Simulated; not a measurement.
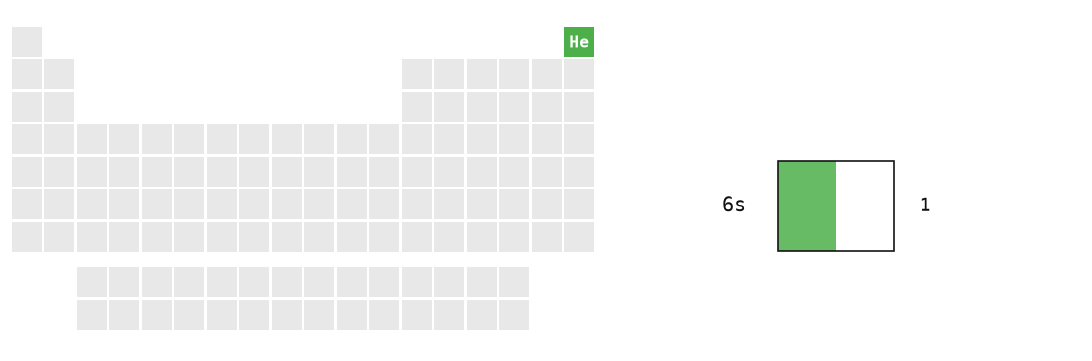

Figure 1. Left, the place of helium in the periodic table; right, the outer shells as the input fills them: a box for each of the 2l + 1 orbitals, shaded by the share of the shell that is filled, with the electron count at the right.

**Atomic calculation for He⁺**

- system: He⁺, configuration 6s1.
- method: scalar-relativistic Kohn-Sham, PBE, spin-unpolarised, spherical densities, finite nucleus (a radial solver)

## Input file
```
Z 2
configuration 6s1
relativity scalar-relativistic
functional pbe,pbe
spin unpolarised
nucleus finite rms 1.6755 fm
c 137.035999084
```

Energies in input and log are in hartree, lengths in bohr (the nuclear radius in fm).

## The program's output
```
6s      1   1.0000          -0.04932266
Etot -0.05984119437645973
Ekin 0.05890015415705519
Encl -0.11418102184218597
Eh 0.01714582905407739
Exc -0.021706155745406346
err 0.0009560214646053434
it 170
```

## Outcome

| quantity | value |
| --- | --- |
| outcome | not converged |
| total energy | −0.059841 hartree |
| kinetic energy | 0.058900 hartree |
| electron–nucleus energy | −0.114181 hartree |
| Hartree energy | 0.017146 hartree |
| exchange–correlation energy | −0.021706 hartree |
| SCF iterations | 170 |
| hardware | 1 CPU thread, shared host |

## What went wrong

The run did not meet its convergence test in 170 iterations, so its last values are not results. This is an excited configuration.

Timing: the run behind this lasted 0.17 s of wall time on one thread (processor not recorded).
